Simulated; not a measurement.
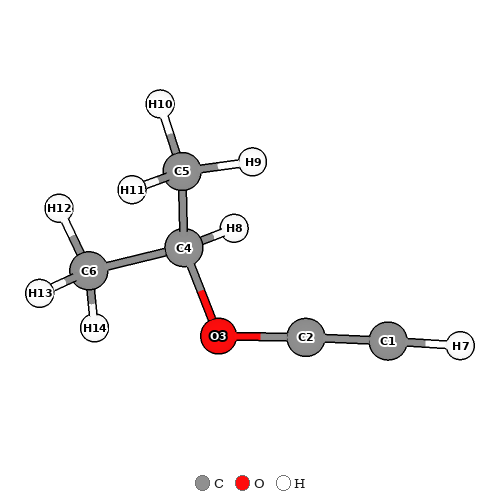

The system is C5H8O, SMILES C#COC(C)C; the picture shows the reference structure. First axis: angle C2–O3–C4 (carried through 180). Second axis: change of the bonds O3–C2, O3–C4, all alike. Nothing is relaxed (all other coordinates rigid). Grid: 11 × 11 points. Points are written as (first, second). All energies are given in kJ/mol relative to the lowest grid point. These are results of an electronic-structure code, RKS PBE-D4/def2-SVP, not measurements.

Its coordinates:

```xyz
14

C     0.6283    1.5604   -2.5797
C     0.7719    0.7523   -1.6707
O     0.9580   -0.1127   -0.7196
C    -0.2135   -0.4248    0.1223
C    -0.5953    0.7915    0.9517
C     0.1866   -1.6390    0.9397
H     0.5207    2.2672   -3.3872
H    -1.0417   -0.6834   -0.5752
H    -0.7989    1.6633    0.2987
H    -1.5109    0.5804    1.5395
H     0.2197    1.0580    1.6547
H    -0.6604   -1.9667    1.5736
H     1.0436   -1.3964    1.6000
H     0.4788   -2.4795    0.2810
```

Range: angle C2–O3–C4 (carried through 180) from 98.4 to 261.6°; change of the bonds O3–C2, O3–C4, all alike from −0.153 to 0.236 Å.

Question: Predict the map.

Answer: The lowest grid point is at (114.7°, 0.003 Å). A higher local minimum lies near (229.0°, 0.003 Å) (26 kJ/mol above the lowest at that grid point). The highest grid point, (261.6°, −0.153 Å), lies 465 kJ/mol above the lowest. On the interpolated surface the easiest way out of the lowest well to the well at about (235°, 0.00 Å) passes a barrier of about 98.9 kJ/mol. Round the minimum the valley is somewhat tilted: raising the first coordinate shifts the best value of the second coordinate downwards (coupling k₁₂/√(k₁₁k₂₂) about 0.3).

```csv
"second ↓, first →",98.4,114.7,131.0,147.4,163.7,180.0,196.3,212.6,229.0,245.3,261.6
0.236,133,133,166,217,269,296,278,229,176,146,195
0.197,103,100,131,181,230,255,239,192,141,115,176
0.158,77,69,98,146,193,216,200,156,108,86,161
0.119,55,42,68,114,158,180,165,124,78,62,153
0.080,40,20,43,86,128,148,135,95,53,44,153
0.042,32,6,25,65,104,123,110,74,36,33,162
0.003,34,0,15,51,88,106,94,60,26,32,184
−0.036,50,6,15,48,82,99,87,56,28,44,221
−0.075,81,27,31,59,90,105,95,67,44,72,277
−0.114,134,68,64,88,116,129,120,96,79,120,357
−0.153,212,133,121,140,164,176,168,147,138,194,465
```

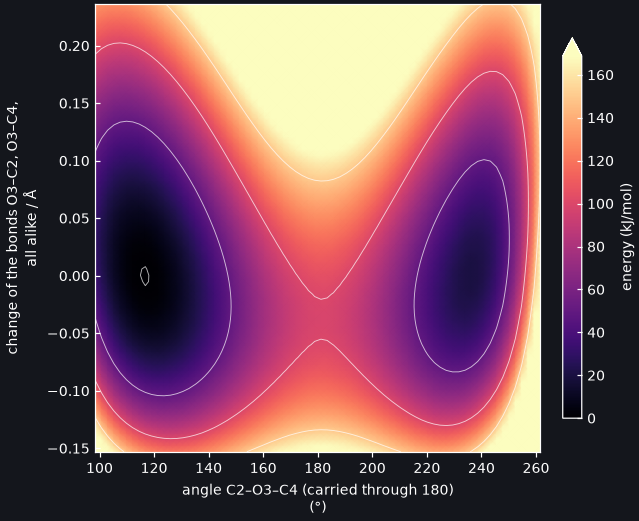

The picture shows a smooth colour map with a few white contour lines, one colour for all values above the top of the scale. Between grid points the surface is interpolated.

Time for the 121 points that were run: 11 min on 1 thread of Arm Neoverse V2, on a shared host.
